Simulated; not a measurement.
# Mo wire along [111], 2 atoms a period: bands by functional and under strain

Aim: is the Mo wire along [111], 2 atoms a period a metal or a semiconductor?

Method: DFT PBE, plane waves, PAW; relaxation of a wire's period, in the first sound run; inputs show where later runs differ.

### 1. The structure

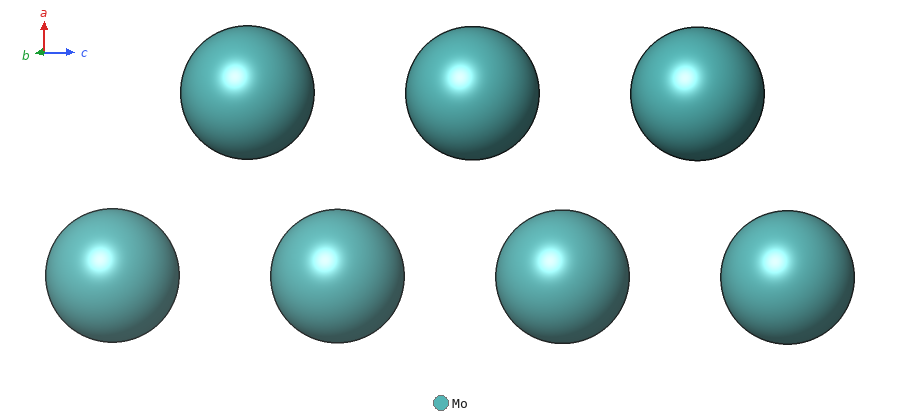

The starting structure, seen from the side, with the c axis across the page (molybdenum teal). 1×1×3 cells are drawn. Some periodic images of atoms are drawn too.

The cell holds 2 atoms: 2 Mo. Its edges and angles: a = 9.034 Å, b = 8.090 Å, c = 2.737 Å, α = 90.0°, β = 90.0°, γ = 90.0°. Vacuum lies along a and b. The structure's axis is c.

### 2. Relaxation of atoms and period

Band widths follow the bond lengths, so the wire is relaxed first. The atoms and the third cell vector are free; the box across stays fixed as vacuum. A Fermi-Dirac smearing is set since the result may be a metal. The pressure printed is a third of the stress's trace over the whole box, vacuum included; only the stress along the axis is relaxed.

Contents of input.yaml:

```yaml
crystal:
  lattice:
    - [9.034, 0.0, 0.0]
    - [0.0, 8.09, 0.0]
    - [0.0, 0.0, 2.736640276]
  atoms:
    - { symbol: Mo, position: [0.376355988, 0.420271941, 0.0] }
    - { symbol: Mo, position: [0.623694646, 0.579736044, 0.666666667] }
kpoints:
  mp_grid: { grid: [1, 1, 30] }
scf:
  occupations: { method: fermi_dirac, width: 0.05 }
hamiltonian:
  xc: pbe
relax:
  cell: { fix: [a, b, alpha, beta, gamma] }
  max_steps: 60
```

The run is started by

```sh
$ dft run input.yaml --threads 8 --pin off --max-ram 16384MiB --backend cpu --events-out ev --progress --plain --runs-dir out
```

Numbers of over 12 decimals in the logs are rounded to 6 here.

What it wrote:

```text
Engine: dft, aarch64-unknown-linux-gnu
Pseudopotentials: kind: paw
Pseudopotential: Mo, paw, valence charge 14, recommended cutoff 420 eV (normal), Mo.paw
Functional definition: PBE
  parameter kappa = 0.804
  parameter beta = 0.066725
  exchange = pbe_x(kappa = kappa, mu = beta*pi^2/3)
  correlation = pbe_c(beta = beta)
Crystal: 2 atoms, lattice volume = 200.008 Å³
Basis set: ecut = 420 eV, 3957 PW (Γ), exchange–correlation on 128×120×40 points (8 copies of the dense FFT grid, shifted against one another)
Bands: 18, of which v1, the nominal top of the filled ones, is band 14 counted from 1 (13 counted from 0)
Symmetry: 2 space group operations
Space group: P-1 (ITA 2), of the structure as read, at distance tolerance 5.8e-5 Å
k-points: 16 of 30
Non-local potential: Mo, projectors of the file, l = 0: 3, l = 1: 2, l = 2: 2, l = 3: 1
PAW form: soft (Blöchl's): semilocal exchange-correlation on the pseudo side does not see the compensation charge
PAW one-centre angular grid: Mo, 590 points (default); XC on 64 Gauss nodes
Initial density: superposition of atomic densities (neutral atoms: chi_scale 0, normalization atom), corrected by the library's trained network
Initial wavefunctions: pseudopotential atomic-orbital guess
Functional: x = pbe(κ = 0.804, μ = 0.219515), c = pbe(β = 0.066725)
SCF iter   1: F=—  HF=-9903.633349 eV  |F-HF|=—  |Δ(HF+E_count)|=         —  Δρ=5.33e-3  dr2=7.19e-2  ethr=1.77e-3  ⟨swp⟩=5.3  Hψ=1312  notcnv=0
preconditioner: auto → LDOS  [metal: Δε(μ)=0.056 eV  Ē_g=2.003 eV  σ=0.050 eV  W_gap=0.27  n_scr=20 (ndim 8)  ℏωp=9.1 eV  f_vac=0.580  D(μ)=7.71/eV (n_scr^D=58)  β→1.0]
SCF iter   2: F=—  HF=-9903.633959 eV  |F-HF|=—  |Δ(HF+E_count)|=   6.10e-4  Δρ=3.03e-3  dr2=3.29e-2  ethr=2.57e-4  ⟨swp⟩=2.2  Hψ=579  notcnv=0
SCF iter   3: F=—  HF=-9903.629587 eV  |F-HF|=—  |Δ(HF+E_count)|=   4.37e-3  Δρ=9.78e-4  dr2=6.05e-3  ethr=1.17e-4  ⟨swp⟩=2.2  Hψ=485  notcnv=0
SCF iter   4: F=—  HF=-9903.628889 eV  |F-HF|=—  |Δ(HF+E_count)|=   6.98e-4  Δρ=3.57e-4  dr2=4.47e-4  ethr=2.16e-5  ⟨swp⟩=2.2  Hψ=398  notcnv=0
SCF iter   5: F=—  HF=-9903.628859 eV  |F-HF|=—  |Δ(HF+E_count)|=   3.00e-5  Δρ=8.72e-5  dr2=4.27e-5  ethr=1.60e-6  ⟨swp⟩=2.3  Hψ=412  notcnv=0
SCF iter   6: F=—  HF=-9903.628954 eV  |F-HF|=—  |Δ(HF+E_count)|=   9.50e-5  Δρ=4.41e-5  dr2=4.22e-6  ethr=1.52e-7  ⟨swp⟩=2.0  Hψ=378  notcnv=0
SCF iter   7: F=—  HF=-9903.628954 eV  |F-HF|=—  |Δ(HF+E_count)|=   2.24e-7  Δρ=1.30e-5  dr2=3.38e-7  ethr=1.51e-8  ⟨swp⟩=2.2  Hψ=451  notcnv=0
SCF iter   8: F=-9903.628955 eV  HF=-9903.628955 eV  |F-HF|=6.92e-9  |Δ(HF+E_count)|=   3.95e-7  Δρ=3.86e-6  dr2=3.72e-8  ethr=3.57e-10  ⟨swp⟩=5.0  Hψ=1095  notcnv=0
SCF 1 converged in 8 iterations: F = -9903.628955 eV  dr2 = 3.72e-8
  greatest PAW one-centre occupation: 0.998 electrons in one spin orbital (limit 2), on the Mo atom at site 1 (counted from 0), in its partial waves of l = 0
relax step   1: F+E_penalty+E_count = -9903.62895474 eV  Δ(F+E_penalty+E_count) = +0.000e0 eV  max|allowed force component| = 3.074e0 eV/Å  Δτ_max = 0.0000 Å  P = -5.785 GPa  Ω = 200.008 Å³  fix = [a, b, alpha, beta, gamma]  reactions: a -5.436, b -2.019 GPa; alpha -0.381, beta -0.655, gamma +3.174 GPa/rad  (8 SCF iters, dr2 threshold 1.00e-7 eV, accepted)
Crystal: 2 atoms, lattice volume = 195.409 Å³
Basis set: ecut = 420 eV, 3857 PW (Γ), exchange–correlation on 128×120×40 points (8 copies of the dense FFT grid, shifted against one another)
Initial density: handed on by an earlier stage of this run
Initial wavefunctions: those handed on with the density
iter 1 solved again at ethr=1.34e-3 eV; its pass at ethr=3.10e-3 eV (dr2=3.75e-1 eV) is discarded
SCF iter   1: F=—  HF=-9905.156836 eV  |F-HF|=—  |Δ(HF+E_count)|=         —  Δρ=1.18e-2  dr2=3.84e-1  ethr=1.34e-3  ⟨swp⟩=1.0  Hψ=2024  notcnv=0
preconditioner: auto → LDOS  [metal: Δε(μ)=0.034 eV  Ē_g=2.741 eV  σ=0.050 eV  W_gap=0.16  n_scr=20 (ndim 8)  ℏωp=9.2 eV  f_vac=0.603  D(μ)=6.70/eV (n_scr^D=46)  β→1.0]
SCF iter   2: F=—  HF=-9905.177807 eV  |F-HF|=—  |Δ(HF+E_count)|=   2.10e-2  Δρ=8.42e-3  dr2=4.36e-1  ethr=1.34e-3  ⟨swp⟩=3.4  Hψ=560  notcnv=0
SCF iter   3: F=—  HF=-9905.112363 eV  |F-HF|=—  |Δ(HF+E_count)|=   6.54e-2  Δρ=2.08e-3  dr2=1.76e-2  ethr=1.34e-3  ⟨swp⟩=2.2  Hψ=596  notcnv=0
SCF iter   4: F=—  HF=-9905.111012 eV  |F-HF|=—  |Δ(HF+E_count)|=   1.35e-3  Δρ=5.59e-4  dr2=9.27e-4  ethr=6.29e-5  ⟨swp⟩=2.0  Hψ=469  notcnv=0
SCF iter   5: F=—  HF=-9905.111345 eV  |F-HF|=—  |Δ(HF+E_count)|=   3.33e-4  Δρ=1.69e-4  dr2=1.07e-4  ethr=3.31e-6  ⟨swp⟩=2.4  Hψ=442  notcnv=0
SCF iter   6: F=—  HF=-9905.111490 eV  |F-HF|=—  |Δ(HF+E_count)|=   1.45e-4  Δρ=3.29e-5  dr2=6.53e-6  ethr=3.82e-7  ⟨swp⟩=2.0  Hψ=384  notcnv=0
SCF iter   7: F=—  HF=-9905.111492 eV  |F-HF|=—  |Δ(HF+E_count)|=   1.71e-6  Δρ=1.63e-5  dr2=1.10e-6  ethr=2.33e-8  ⟨swp⟩=2.1  Hψ=381  notcnv=0
SCF iter   8: F=-9905.111492 eV  HF=-9905.111492 eV  |F-HF|=4.65e-8  |Δ(HF+E_count)|=   1.20e-7  Δρ=5.59e-6  dr2=1.09e-7  ethr=7.14e-10  ⟨swp⟩=5.0  Hψ=1111  notcnv=0
SCF 2 converged in 8 iterations: F = -9905.111492 eV  dr2 = 1.09e-7
relax step   2: F+E_penalty+E_count = -9905.11149210 eV  Δ(F+E_penalty+E_count) = -1.483e0 eV  max|allowed force component| = 1.967e0 eV/Å  Δτ_max = 0.1950 Å  P = -3.218 GPa  Ω = 195.409 Å³  energy of the carried Pulay correction = +1.560e-4 eV  fix = [a, b, alpha, beta, gamma]  reactions: a -2.981, b -1.214 GPa; alpha -0.751, beta -1.291, gamma +1.777 GPa/rad  (8 SCF iters, dr2 threshold 2.00e-7 eV, accepted)
Crystal: 2 atoms, lattice volume = 192.572 Å³
Basis set: ecut = 420 eV, 3793 PW (Γ), exchange–correlation on 128×120×40 points (8 copies of the dense FFT grid, shifted against one another)
iter 1 solved again at ethr=1.99e-3 eV; its pass at ethr=3.10e-3 eV (dr2=5.57e-1 eV) is discarded
SCF iter   1: F=—  HF=-9905.211035 eV  |F-HF|=—  |Δ(HF+E_count)|=         —  Δρ=1.60e-2  dr2=5.76e-1  ethr=1.99e-3  ⟨swp⟩=1.0  Hψ=2045  notcnv=0
preconditioner: auto → LDOS  [metal: Δε(μ)=0.063 eV  Ē_g=3.932 eV  σ=0.050 eV  W_gap=0.30  n_scr=20 (ndim 8)  ℏωp=9.3 eV  f_vac=0.621  D(μ)=6.25/eV (n_scr^D=34)  β→1.0]
SCF iter   2: F=—  HF=-9905.303595 eV  |F-HF|=—  |Δ(HF+E_count)|=   9.26e-2  Δρ=1.52e-2  dr2=9.79e-1  ethr=1.99e-3  ⟨swp⟩=3.2  Hψ=670  notcnv=0
SCF iter   3: F=—  HF=-9905.118288 eV  |F-HF|=—  |Δ(HF+E_count)|=   1.85e-1  Δρ=2.39e-3  dr2=1.15e-2  ethr=1.99e-3  ⟨swp⟩=2.1  Hψ=567  notcnv=0
SCF iter   4: F=—  HF=-9905.119676 eV  |F-HF|=—  |Δ(HF+E_count)|=   1.39e-3  Δρ=9.72e-4  dr2=4.84e-3  ethr=4.10e-5  ⟨swp⟩=2.2  Hψ=533  notcnv=0
SCF iter   5: F=—  HF=-9905.119422 eV  |F-HF|=—  |Δ(HF+E_count)|=   2.54e-4  Δρ=2.83e-4  dr2=3.30e-4  ethr=1.73e-5  ⟨swp⟩=2.6  Hψ=427  notcnv=0
SCF iter   6: F=—  HF=-9905.119500 eV  |F-HF|=—  |Δ(HF+E_count)|=   7.81e-5  Δρ=7.57e-5  dr2=1.81e-5  ethr=1.18e-6  ⟨swp⟩=2.8  Hψ=404  notcnv=0
SCF iter   7: F=—  HF=-9905.119583 eV  |F-HF|=—  |Δ(HF+E_count)|=   8.39e-5  Δρ=2.79e-5  dr2=2.29e-6  ethr=6.46e-8  ⟨swp⟩=2.1  Hψ=374  notcnv=0
SCF iter   8: F=—  HF=-9905.119584 eV  |F-HF|=—  |Δ(HF+E_count)|=   2.07e-7  Δρ=6.42e-6  dr2=2.09e-7  ethr=8.19e-9  ⟨swp⟩=2.4  Hψ=390  notcnv=0
SCF iter   9: F=-9905.119584 eV  HF=-9905.119584 eV  |F-HF|=1.24e-8  |Δ(HF+E_count)|=   1.55e-7  Δρ=3.21e-6  dr2=2.95e-8  ethr=7.14e-10  ⟨swp⟩=5.0  Hψ=1012  notcnv=0
SCF 3 converged in 9 iterations: F = -9905.119584 eV  dr2 = 2.95e-8
  greatest PAW one-centre occupation: 0.999 electrons in one spin orbital (limit 2), on the Mo atom at site 1 (counted from 0), in its partial waves of l = 0
relax step   3: F+E_penalty+E_count = -9905.11958382 eV  Δ(F+E_penalty+E_count) = -8.092e-3 eV  max|allowed force component| = 3.665e0 eV/Å  Δτ_max = 0.1956 Å  P = +3.590 GPa  Ω = 192.572 Å³  energy of the carried Pulay correction = +2.541e-4 eV  fix = [a, b, alpha, beta, gamma]  reactions: a +4.851, b +1.461 GPa; alpha +0.699, beta +1.200, gamma -2.812 GPa/rad  (9 SCF iters, dr2 threshold 2.00e-7 eV, accepted)
[...]
relax step   4: F+E_penalty+E_count = -9905.47009999 eV  Δ(F+E_penalty+E_count) = -3.505e-1 eV  max|allowed force component| = 9.223e-1 eV/Å  Δτ_max = 0.1410 Å  P = -1.531 GPa  Ω = 190.012 Å³  energy of the carried Pulay correction = +3.438e-4 eV  fix = [a, b, alpha, beta, gamma]  reactions: a -1.352, b -0.672 GPa; alpha -0.491, beta -0.833, gamma +0.844 GPa/rad  (8 SCF iters, dr2 threshold 2.00e-7 eV, accepted)
[...]
relax step   5: F+E_penalty+E_count = -9905.53182049 eV  Δ(F+E_penalty+E_count) = -6.172e-2 eV  max|allowed force component| = 5.092e-1 eV/Å  Δτ_max = 0.0389 Å  P = -0.854 GPa  Ω = 188.388 Å³  energy of the carried Pulay correction = +4.013e-4 eV  fix = [a, b, alpha, beta, gamma]  reactions: a -0.724, b -0.456 GPa; alpha -0.144, beta -0.239, gamma +0.474 GPa/rad  (7 SCF iters, dr2 threshold 2.00e-7 eV, accepted)
[...]
relax step   6: F+E_penalty+E_count = -9905.54732105 eV  Δ(F+E_penalty+E_count) = -1.550e-2 eV  max|allowed force component| = 1.369e-1 eV/Å  Δτ_max = 0.0219 Å  P = +0.004 GPa  Ω = 186.985 Å³  energy of the carried Pulay correction = +4.514e-4 eV  fix = [a, b, alpha, beta, gamma]  reactions: a +0.260, b -0.114 GPa; alpha +0.063, beta +0.114, gamma -0.109 GPa/rad  (7 SCF iters, dr2 threshold 2.00e-7 eV, accepted)
[...]
relax step   7: F+E_penalty+E_count = -9905.54904170 eV  Δ(F+E_penalty+E_count) = -1.721e-3 eV  max|allowed force component| = 3.978e-2 eV/Å  Δτ_max = 0.0064 Å  P = -0.104 GPa  Ω = 186.454 Å³  energy of the carried Pulay correction = +4.704e-4 eV  fix = [a, b, alpha, beta, gamma]  reactions: a +0.054, b -0.187 GPa; alpha +0.041, beta +0.077, gamma +0.018 GPa/rad  (5 SCF iters, dr2 threshold 2.00e-7 eV, accepted)
[...]
relax step   8: F+E_penalty+E_count = -9905.54970867 eV  Δ(F+E_penalty+E_count) = -6.670e-4 eV  max|allowed force component| = 1.291e-2 eV/Å  Δτ_max = 0.0066 Å  P = -0.068 GPa  Ω = 185.815 Å³  energy of the carried Pulay correction = +4.934e-4 eV  fix = [a, b, alpha, beta, gamma]  reactions: a +0.044, b -0.190 GPa; alpha -0.002, beta +0.004, gamma +0.029 GPa/rad  (6 SCF iters, dr2 threshold 9.89e-8 eV, accepted)
[...]
relax step   9: F+E_penalty+E_count = -9905.54975043 eV  Δ(F+E_penalty+E_count) = -4.176e-5 eV  max|allowed force component| = 5.150e-3 eV/Å  Δτ_max = 0.0010 Å  P = -0.042 GPa  Ω = 185.632 Å³  energy of the carried Pulay correction = +5.000e-4 eV  fix = [a, b, alpha, beta, gamma]  reactions: a +0.057, b -0.186 GPa; alpha +0.006, beta +0.018, gamma +0.022 GPa/rad  (5 SCF iters, dr2 threshold 1.04e-8 eV, accepted)
Basis set: ecut = 420 eV, 3641 PW (Γ), exchange–correlation on 128×120×36 points (8 copies of the dense FFT grid, shifted against one another)
Initial wavefunctions: pseudopotential atomic-orbital guess (no wavefunctions were taken with the density)
iter 1 solved again at ethr=4.04e-7 eV; its pass at ethr=3.10e-3 eV (dr2=1.13e-4 eV) is discarded
SCF iter   1: F=—  HF=-9905.549164 eV  |F-HF|=—  |Δ(HF+E_count)|=         —  Δρ=7.69e-5  dr2=1.45e-6  ethr=4.04e-7  ⟨swp⟩=3.9  Hψ=2333  notcnv=0
SCF iter   2: F=—  HF=-9905.549163 eV  |F-HF|=—  |Δ(HF+E_count)|=   3.16e-7  Δρ=1.03e-5  dr2=1.26e-7  ethr=5.18e-9  ⟨swp⟩=2.1  Hψ=517  notcnv=0
SCF iter   3: F=—  HF=-9905.549163 eV  |F-HF|=—  |Δ(HF+E_count)|=   3.29e-8  Δρ=3.49e-6  dr2=5.12e-8  ethr=4.51e-10  ⟨swp⟩=2.1  Hψ=518  notcnv=0
SCF iter   4: F=—  HF=-9905.549163 eV  |F-HF|=—  |Δ(HF+E_count)|=   1.07e-8  Δρ=1.35e-6  dr2=6.52e-9  ethr=1.83e-10  ⟨swp⟩=2.1  Hψ=418  notcnv=0
SCF iter   5: F=—  HF=-9905.549163 eV  |F-HF|=—  |Δ(HF+E_count)|=   1.20e-9  Δρ=2.82e-7  dr2=2.85e-10  ethr=2.33e-11  ⟨swp⟩=2.4  Hψ=419  notcnv=0
SCF iter   6: F=—  HF=-9905.549163 eV  |F-HF|=—  |Δ(HF+E_count)|=  5.46e-12  Δρ=9.85e-8  dr2=4.68e-11  ethr=1.02e-12  ⟨swp⟩=2.7  Hψ=447  notcnv=0
SCF iter   7: F=-9905.549163 eV  HF=-9905.549163 eV  |F-HF|=1.82e-12  |Δ(HF+E_count)|=  9.09e-12  Δρ=3.19e-8  dr2=4.52e-12  ethr=1.00e-12  ⟨swp⟩=6.1  Hψ=1341  notcnv=0
SCF 10 converged in 7 iterations: F = -9905.549163 eV  dr2 = 4.52e-12
relax step  10: F+E_penalty+E_count = -9905.54916324 eV  Δ(F+E_penalty+E_count) = +5.872e-4 eV  max|allowed force component| = 4.929e-3 eV/Å  Δτ_max = 0.0000 Å  P = -0.040 GPa  Ω = 185.632 Å³  fix = [a, b, alpha, beta, gamma]  reactions: a +0.059, b -0.185 GPa; alpha +0.007, beta +0.018, gamma +0.022 GPa/rad  stress off target by 5.52e-3 GPa on what of the cell is left free  SCF on the basis re-selected at this cell (its energy is not comparable with the rows above)  (7 SCF iters)
basis re-selected at this cell: Δ(F+E_penalty+E_count) = +5.872e-4 eV, ΔP = +0.001 GPa vs the last step (what re-selecting the basis moved, of the pressure what is left beyond the Pulay correction that the steps carried, after the strain that the cell walked since its last selection, with what the two solves' SCF thresholds leave and, on support functions, any second-order correction that the steps lacked; it is no measure of the basis error at this ecutwfc). The dense FFT grid was sized anew with the basis: this SCF ran on 64×60×18 points, the steps before it on 64×60×20, so part of this shift can come from that change (see relax.cell in the input reference). [rest of the remark cut]
SCF converged after 7 iterations
Free energy (F): -9905.549163 eV
Harris-Foulkes:  -9905.549163 eV  (|F-HF|=1.82e-12)
Internal energy: -9905.516130 eV  (E = F + TS)
E sigma→0 (E₀):  -9905.532647 eV
Entropy (-TS):   -0.033033 eV (-16.516 meV/atom)
Fermi energy:    0.284586 eV
--- Per-component energies (eV) ---
  E_band       = -678.522593
  E_kinetic    = 883.829861
  E_local      = -7438.535967  (includes V_loc(G=0)·N_el)
  E_nonlocal   = 295.345094
  E_hartree    = 3162.014057
  E_xc         = -361.577737
  E_vxc        = -450.542401  (∫ρ·V_xc dr)
  E_paw        = -6405.858649  (= ΣΔE_a)
  E_vpaw       = -292.647222  (= ΣTr[D̂ρ^β])
  E_aug_tail   = 0.000086  (compensation charges beyond the density's cutoff)
  E_ewald      = -40.732876
  E_smearing   = -0.033033  (= −TS)
  E_closure    = 0.000000  (closes the sum)
  Σ components = -9905.549163   (vs F -9905.549163, Δ=0.00e0)
--- Forces (eV/Å), atoms counted from 1 ---
  atom   1  Mo     0.00492875    -0.00226813     0.00160782
  atom   2  Mo    -0.00492875     0.00226813    -0.00160782
  max |Σ_I F_I| component: 0.00e0 eV/Å
--- Stress (GPa, compression-positive) ---
        0.058526      -0.021771      -0.018149
       -0.021771      -0.184578      -0.006540
       -0.018149      -0.006540       0.005523
  P = ⅓ Tr σ = -0.0402 GPa (-0.402 kbar)
--- Relaxed structure (9 steps of the walk, 9 accepted, 1 SCFs on fresh bases) ---
  F+E_penalty+E_count = -9905.54916324 eV   max|allowed force component| = 4.929e-3 eV/Å   (the final SCF, on the basis selected at the relaxed cell)
  cell:  # Å, volume = 185.6320 Å³
    - [9.034, 0, 0]
    - [0, 8.09, 0]
    - [0, 0, 2.539945]
  atoms:
    - { symbol: Mo, position: [0.400720, 0.434469, -0.045246] }
    - { symbol: Mo, position: [0.599331, 0.565539, 0.711913] }
```

Elapsed: 6.3 s, on 8 threads of Arm Neoverse V1, shared host; peak memory 0.54 GiB.

Relaxation path:

```
step  energy less that of the first step (eV)  largest force component (eV/Å)  pressure (GPa)  volume (Å³)
   1                                   0.0000                          3.0742           -5.78       200.01
   2                                  -1.4825                          1.9667           -3.22       195.41
   3                                  -1.4906                          3.6650            3.59       192.57
   4                                  -1.8411                          0.9223           -1.53       190.01
   5                                  -1.9029                          0.5092           -0.85       188.39
   6                                  -1.9184                          0.1369            0.00       186.99
   7                                  -1.9201                          0.0398           -0.10       186.45
   8                                  -1.9208                          0.0129           -0.07       185.82
   9                                  -1.9208                          0.0052           -0.04       185.63
 10*                                  -1.9202                          0.0049           -0.04       185.63
```

Relaxation steps marked * repeat the geometry before them on a plane-wave basis chosen anew for their cell, so energy and pressure can jump there.

The run keeps the 2 symmetry operations that it works with, so distortions that break them were not tested.

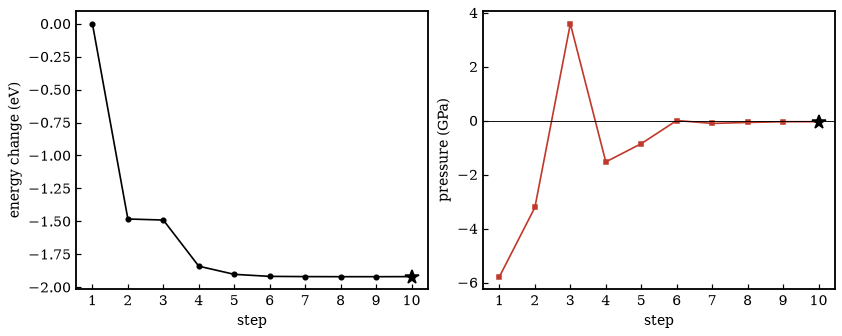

Energy and pressure along the relaxation. Stars mark steps on a basis chosen anew.

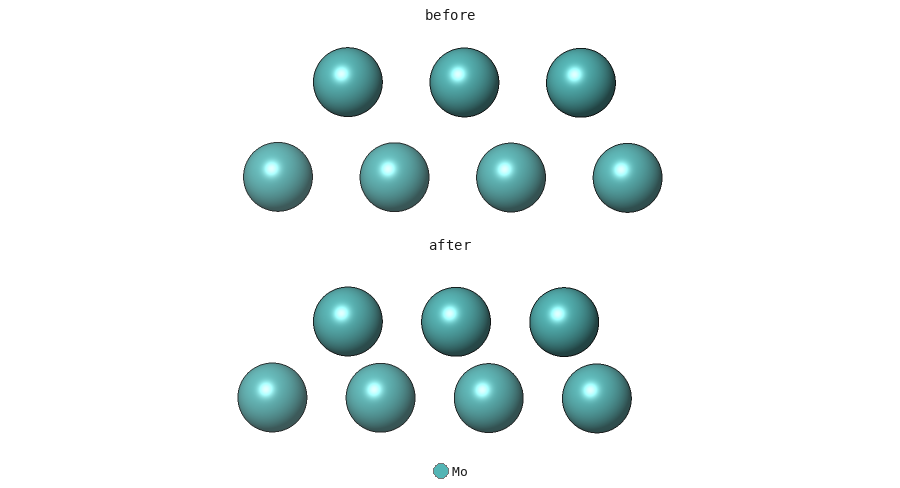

Before and after, at one scale.

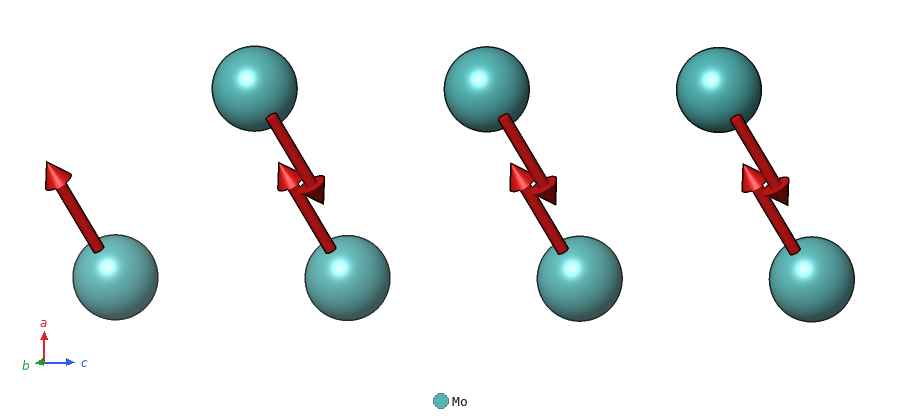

Displacements in the relaxation, exaggerated, measured against the changing cell; the longest in the cell stands for 0.27 Å. 1×1×3 cells are drawn. Some periodic images of atoms are drawn too.

```csv
cell as run,before,after,change
c (Å),2.737,2.540,-7.2 %
```

The atoms that moved most (Å, along periodic axes as changes of fractional coordinates times the final cell, across vacuum about the mean position):

```csv
atom,dx,dy,dz,length
Mo1,0.220,0.115,-0.115,0.274
Mo2,-0.220,-0.115,0.115,0.274
```

Final coordinates:

```xyz
2
Lattice="9.0340 0.0000 0.0000 0.0000 8.0900 0.0000 0.0000 0.0000 2.5399" Properties=species:S:1:pos:R:3
Mo    3.6201    3.5149   -0.1149
Mo    5.4144    4.5752    1.8082
```

This step gave:

| Item | Value |
| --- | --- |
| energy at zero smearing | -9905.5326 eV |
| cell length along the wire | 2.540 Å |

The cell's length comes to 2.540 Å with spin left out.

(Continued in part 2 of 4.)

[Logs are printed without paths, hosts, clocks, repeated set-up lines and the standing remarks that a program may print on its own settings, such as how far it seeks lower states.]

[Hosts, paths, dates, database ids (printed as entryN), source tags and the programs' standing remarks are cut or masked in the printed files.]
